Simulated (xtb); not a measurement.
**Geometry relaxation of CuNH3Cl (part 1 of 3)**

System: CuNH3Cl (Cu(NH3)Cl), SMILES [NH3]->[Cu][Cl].
Method: GFN2-xTB (xtb 6.7.1).

The geometry comes from this level: GFN2-xTB.

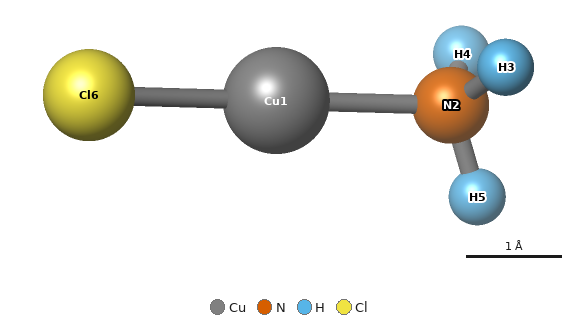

The input geometry (ball-and-stick view, seen at a tilt; atoms are numbered from 1 in the order of the input). Sticks mark near contacts. Bond lengths as drawn: Cl–Cu 2.05 Å, Cu–N 1.91 Å and H–N 1.02 Å.

Input (mol.xyz)
```
6
ClCuH3N
Cu    -0.01322     0.00756    -1.10180
N      0.00157    -0.00122     0.80946
H     -0.41134     0.85880     1.15782
H      0.96185    -0.07220     1.13376
H     -0.53189    -0.79657     1.14885
Cl    -0.00698     0.00362    -3.14809
```

Run on 1 thread of AMD EPYC (Zen 3), 64 GiB of memory available, shared host.

Command:
```bash
xtb mol.xyz --gfn2 -c 0 --ohess vtight -P 1 | tee xtb.out
```

Output
```
* xtb version 6.7.1
   ID    Z sym.   atoms
    1   29 Cu     1
    2    7 N      2
    3    1 H      3-5
    4   17 Cl     6

           -------------------------------------------------
          |                Calculation Setup                |
           -------------------------------------------------

          program call               : xtb mol.xyz --gfn2 -c 0 --ohess vtight -P 1
          coordinate file            : mol.xyz
          omp threads                :                     1

           -------------------------------------------------
          |                 G F N 2 - x T B                 |
           -------------------------------------------------

      * Hamiltonian:
        H0-scaling (s, p, d)           1.850000    2.230000    2.230000
        zeta-weighting                 0.500000
      * Dispersion:
        s8                             2.700000
        a1                             0.520000
        a2                             5.000000
        s9                             5.000000
      * Repulsion:
        kExp                           1.500000    1.000000
        rExp                           1.000000
      * Coulomb:
        alpha                          2.000000
        third order                    shell-resolved
        anisotropic                    true
        a3                             3.000000
        a5                             4.000000
        cn-shift                       1.200000
        cn-exp                         4.000000
        max-rad                        5.000000

          ...................................................
          :                      SETUP                      :
          :.................................................:
          :  # basis functions                  27          :
          :  # atomic orbitals                  25          :
          :  # shells                           11          :
          :  # electrons                        26          :
          :  max. iterations                   250          :
          :  Hamiltonian                  GFN2-xTB          :
          :  restarted?                      false          :
          :  GBSA solvation                  false          :
          :  PC potential                    false          :
          :  electronic temp.          300.0000000     K    :
          :  accuracy                    1.0000000          :
          :  -> integral cutoff          0.2500000E+02      :
          :  -> integral neglect         0.1000000E-07      :
          :  -> SCF convergence          0.1000000E-05 Eh   :
          :  -> wf. convergence          0.1000000E-03 e    :
          :  Broyden damping             0.4000000          :
          :  net charge                          0          :
          :  unpaired electrons                  0          :
          ...................................................

 iter      E             dE          RMSdq      gap      omega  full diag
   1    -12.9017293 -0.129017E+02  0.605E+00    8.67       0.0  T
   2    -12.9846713 -0.829421E-01  0.227E+00    8.43       1.0  T
   3    -12.9864747 -0.180334E-02  0.133E+00    7.81       1.0  T
   4    -12.9870244 -0.549752E-03  0.474E-01    7.33       1.0  T
   5    -12.9871603 -0.135885E-03  0.137E-01    7.41       1.0  T
   6    -12.9871803 -0.200040E-04  0.997E-02    7.40       1.0  T
   7    -12.9872045 -0.241668E-04  0.513E-02    7.37       1.0  T
   8    -12.9872091 -0.457494E-05  0.165E-02    7.38       2.5  T
   9    -12.9872091 -0.569959E-07  0.393E-03    7.39      10.4  T
  10    -12.9872091 -0.582146E-08  0.143E-03    7.39      28.5  T
  11    -12.9872091 -0.564246E-09  0.123E-04    7.39     331.7  T
  12    -12.9872091 -0.189182E-11  0.470E-05    7.39     868.1  T

   *** convergence criteria satisfied after 12 iterations ***

         #    Occupation            Energy/Eh            Energy/eV
      -------------------------------------------------------------
         1        2.0000           -0.9832701             -26.7561
       ...           ...                  ...                  ...
         7        2.0000           -0.3743153             -10.1856
         8        2.0000           -0.3743131             -10.1856
         9        2.0000           -0.3629747              -9.8770
        10        2.0000           -0.3629715              -9.8770
        11        2.0000           -0.3564830              -9.7004
        12        2.0000           -0.3503745              -9.5342
        13        2.0000           -0.3503691              -9.5340 (HOMO)
        14                         -0.0789484              -2.1483 (LUMO)
        15                         -0.0404999              -1.1021
        16                         -0.0403915              -1.0991
        17                          0.1016724               2.7666
        18                          0.1169605               3.1827
       ...                                ...                  ...
        25                          0.5235207              14.2457
      -------------------------------------------------------------
                  HL-Gap            0.2714206 Eh            7.3857 eV
             Fermi-level           -0.2146587 Eh           -5.8412 eV

 SCC (total)                   0 d,  0 h,  0 min,  0.012 sec
 SCC setup                      ...        0 min,  0.000 sec (  1.153%)
 Dispersion                     ...        0 min,  0.000 sec (  0.321%)
 classical contributions        ...        0 min,  0.000 sec (  0.209%)
 integral evaluation            ...        0 min,  0.001 sec (  7.355%)
 iterations                     ...        0 min,  0.006 sec ( 53.035%)
 molecular gradient             ...        0 min,  0.004 sec ( 36.833%)
 printout                       ...        0 min,  0.000 sec (  0.908%)

         :::::::::::::::::::::::::::::::::::::::::::::::::::::
         ::                     SUMMARY                     ::
         :::::::::::::::::::::::::::::::::::::::::::::::::::::
         :: total energy             -12.927549986657 Eh    ::
         :: gradient norm              0.000616400572 Eh/a0 ::
         :: HOMO-LUMO gap              7.385731506303 eV    ::
         ::.................................................::
         :: SCC energy               -12.987208985968 Eh    ::
         :: -> isotropic ES            0.046143380135 Eh    ::
         :: -> anisotropic ES          0.001159648706 Eh    ::
         :: -> anisotropic XC          0.001272042624 Eh    ::
         :: -> dispersion             -0.002234086148 Eh    ::
         :: repulsion energy           0.059658999311 Eh    ::
         :: add. restraining           0.000000000000 Eh    ::
         :: total charge               0.000000000000 e     ::
         :::::::::::::::::::::::::::::::::::::::::::::::::::::

      -----------------------------------------------------------
     |                   =====================                   |
     |                        A N C O P T                        |
     |                   =====================                   |
     |               Approximate Normal Coordinate               |
     |                Rational Function Optimizer                |
      -----------------------------------------------------------
      -----------------------------------------------------------
     |                   =====================                   |
     |                        A N C O P T                        |
     |                   =====================                   |
     |               Approximate Normal Coordinate               |
     |                Rational Function Optimizer                |
      -----------------------------------------------------------

          ...................................................
          :                      SETUP                      :
          :.................................................:
          :   optimization level         verytight          :
          :   max. optcycles                   200          :
          :   ANC micro-cycles                  20          :
          :   degrees of freedom                12          :
          :.................................................:
          :   RF solver                   davidson          :
          :   write xtbopt.log                true          :
          :   linear?                        false          :
          :   energy convergence         0.1000000E-06 Eh   :
          :   grad. convergence          0.2000000E-03 Eh/α :
          :   maxmium RF displ.          1.0000000          :
          :   Hlow (freq-cutoff)         0.1000000E-01      :
          :   Hmax (freq-cutoff)         5.0000000          :
          :   S6 in model hess.         20.0000000          :
          ...................................................

generating ANC from exact Hessian ...
Using Lindh-Hessian (1995)
 Shifting diagonal of input Hessian by    8.7671007517729840E-003
 Lowest  eigenvalues of input Hessian
    0.000000    0.000000    0.000000    0.000000    0.000000    0.000000
    0.010000    0.017273    0.061272    0.065325    0.090497    0.221520
    0.221751    0.280418    0.505932    1.035916    1.387865    1.389498
 Highest eigenvalues
    0.221751    0.280418    0.505932    1.035916    1.387865    1.389498

........................................................................
.............................. CYCLE    1 ..............................
........................................................................

 iter      E             dE          RMSdq      gap      omega  full diag
   1    -12.9872091 -0.129872E+02  0.625E-06    7.39       0.0  T
   2    -12.9872091 -0.426326E-13  0.411E-06    7.39    9930.2  T
   3    -12.9872091 -0.177636E-13  0.280E-06    7.39   14589.4  T
     SCC iter.                  ...        0 min,  0.001 sec
     gradient                   ...        0 min,  0.001 sec
 * total energy  :   -12.9275500 Eh     change       -0.1966427E-11 Eh
   gradient norm :     0.0006163 Eh/α   predicted     0.0000000E+00 (-100.00%)
   displ. norm   :     0.0210194 α      lambda       -0.3846042E-05
   maximum displ.:     0.0208927 α      in ANC's #2, #4, #3, ...

........................................................................
.............................. CYCLE    2 ..............................
........................................................................

 iter      E             dE          RMSdq      gap      omega  full diag
   1    -12.9870796 -0.129871E+02  0.969E-03    7.38       0.0  T
   2    -12.9870796 -0.161067E-07  0.644E-03    7.38       6.3  T
   3    -12.9870796 -0.162745E-07  0.230E-03    7.38      17.8  T
   4    -12.9870796 -0.411504E-08  0.120E-03    7.38      34.0  T
   5    -12.9870796 -0.178107E-08  0.500E-04    7.38      81.7  T
   6    -12.9870796 -0.402324E-09  0.166E-04    7.38     246.5  T
     SCC iter.                  ...        0 min,  0.001 sec
     gradient                   ...        0 min,  0.004 sec
 * total energy  :   -12.9275533 Eh     change       -0.3301564E-05 Eh
   gradient norm :     0.0001888 Eh/α   predicted    -0.1924134E-05 ( -41.72%)
   displ. norm   :     0.0078540 α      lambda       -0.5274621E-06
   maximum displ.:     0.0071468 α      in ANC's #2, #4, #3, ...

........................................................................
.............................. CYCLE    3 ..............................
........................................................................

 iter      E             dE          RMSdq      gap      omega  full diag
   1    -12.9870842 -0.129871E+02  0.612E-03    7.38       0.0  T
   2    -12.9870842 -0.426701E-08  0.430E-03    7.38       9.5  T
   3    -12.9870842 -0.460847E-08  0.121E-03    7.38      33.7  T
   4    -12.9870842 -0.416003E-09  0.390E-04    7.38     104.6  T
   5    -12.9870842 -0.897860E-10  0.138E-04    7.38     294.9  T
     SCC iter.                  ...        0 min,  0.001 sec
     gradient                   ...        0 min,  0.004 sec
 * total energy  :   -12.9275538 Eh     change       -0.5513732E-06 Eh
   gradient norm :     0.0001272 Eh/α   predicted    -0.2624748E-06 ( -52.40%)
   displ. norm   :     0.0052810 α      lambda       -0.2299238E-06
   maximum displ.:     0.0038332 α      in ANC's #2, #4, #3, ...

........................................................................
.............................. CYCLE    4 ..............................
........................................................................

 iter      E             dE          RMSdq      gap      omega  full diag
   1    -12.9870870 -0.129871E+02  0.518E-03    7.38       0.0  T
   2    -12.9870870 -0.258106E-08  0.371E-03    7.38      11.0  T
   3    -12.9870870 -0.301456E-08  0.891E-04    7.38      45.8  T
   4    -12.9870870 -0.124000E-09  0.163E-04    7.38     250.3  T
     SCC iter.                  ...        0 min,  0.001 sec
     gradient                   ...        0 min,  0.001 sec
 * total energy  :   -12.9275540 Eh     change       -0.1885514E-06 Eh
   gradient norm :     0.0000358 Eh/α   predicted    -0.1143548E-06 ( -39.35%)
   displ. norm   :     0.0005237 α      lambda       -0.7054777E-08
   maximum displ.:     0.0004830 α      in ANC's #4, #5, #2, ...

........................................................................
.............................. CYCLE    5 ..............................
........................................................................

 iter      E             dE          RMSdq      gap      omega  full diag
   1    -12.9870937 -0.129871E+02  0.774E-04    7.38       0.0  T
   2    -12.9870937 -0.532978E-10  0.554E-04    7.38      73.7  T
   3    -12.9870937 -0.451799E-10  0.135E-04    7.38     302.7  T
     SCC iter.                  ...        0 min,  0.001 sec
     gradient                   ...        0 min,  0.001 sec
 * total energy  :   -12.9275540 Eh     change       -0.6334412E-08 Eh
   gradient norm :     0.0000095 Eh/α   predicted    -0.3591908E-08 ( -43.30%)
   displ. norm   :     0.0001196 α      lambda       -0.3855432E-08
   maximum displ.:     0.0000766 α      in ANC's #5, #4, #2, ...

   *** GEOMETRY OPTIMIZATION CONVERGED AFTER 5 ITERATIONS ***

------------------------------------------------------------------------
 total energy gain   :        -0.0000040 Eh       -0.0025 kcal/mol
 total RMSD          :         0.0132487 a0        0.0070 Å
 total power (kW/mol):        -0.0021255 (step)   -0.3764 (real)
------------------------------------------------------------------------

 ANCopt (total)                0 d,  0 h,  0 min,  0.028 sec
 optimizer setup                ...        0 min,  0.000 sec (  0.436%)
 model hessian                  ...        0 min,  0.000 sec (  0.702%)
 ANC generation                 ...        0 min,  0.000 sec (  0.304%)
 coordinate transformation      ...        0 min,  0.000 sec (  0.222%)
 single point calculation       ...        0 min,  0.026 sec ( 93.835%)
 optimization log               ...        0 min,  0.001 sec (  1.939%)
 hessian update                 ...        0 min,  0.000 sec (  0.122%)
 rational function              ...        0 min,  0.000 sec (  1.368%)

================
 final structure:
================
6
 xtb: 6.7.1
Cu          -0.00513124106719        0.00217219701649       -1.10194257270038
N            0.00355338974046       -0.00198621577879        0.80911428061862
H           -0.41277486080826        0.85971806985357        1.15075156062294
H            0.96092554370895       -0.07191491223820        1.14247174595981
H           -0.53275430058812       -0.79575954143057        1.14805379939472
Cl          -0.01382853098584        0.00776040257752       -3.14844881389570

 Bond Distances (Angstroems)
 ---------------------------
Cu1-N2=1.9111        Cu1-Cl6=2.0465       N2-Cu1=1.9111        N2-H3=1.0162         N2-H4=1.0162         N2-H5=1.0162
H3-N2=1.0162         H4-N2=1.0162         H5-N2=1.0162         Cl6-Cu1=2.0465
 N  H  Rav=1.0162 sigma=0.0000  Rmin=1.0162  Rmax=1.0162     3
 Cu N  Rav=1.9111 sigma=0.0000  Rmin=1.9111  Rmax=1.9111     1
 Cu Cl Rav=2.0465 sigma=0.0000  Rmin=2.0465  Rmax=2.0465     1

 selected bond angles (degree)
 --------------------
Cl6-Cu1-N2=179.96              H3-N2-Cu1=109.42               H4-N2-Cu1=109.42               H4-N2-H3=109.52
H5-N2-Cu1=109.44               H5-N2-H3=109.51                H5-N2-H4=109.52

 selected dihedral angles (degree)
 ---------------------------------
H3-N2-Cu1-Cl6= 53.83          H4-N2-Cu1-Cl6=293.83          H5-N2-Cu1-Cl6=173.83
           -------------------------------------------------
          |                Final Singlepoint                |
           -------------------------------------------------
```

Time and hardware: the xtb run behind this (6 atoms in its input) took 0.28 s of wall time on one thread of AMD EPYC 7R13 (Zen 3). The machine was shared, so the time is rough.
